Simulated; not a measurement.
# 2H-WSe₂ monolayer from above and from the side

2H-WSe₂ monolayer; a = 3.285 Å in the plane. This is the relaxed structure, by PBE with D3(BJ) dispersion.

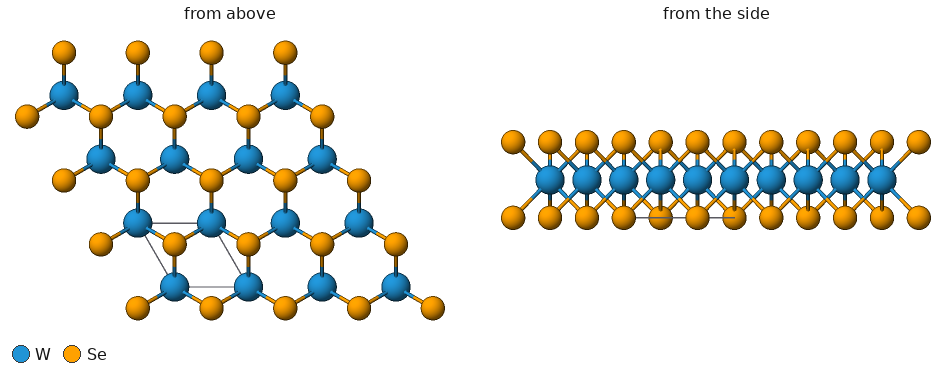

From bottom to top the planes hold Se, W, Se, and the layer measures 3.37 Å from the lowest to the highest nuclei. Each W has six Se neighbours, 2.54 Å away, at the corners of a trigonal prism. Seen from above, the lower neighbours of W hide right under the upper ones, as in any trigonal prism that stands upright.

Measured cost: 46 s on 2 threads of Arm Neoverse V1, shared host (cell relaxation, PBE-D3(BJ), WSe2, 3 atoms, k-mesh 12×12×1, cutoff 420 eV).
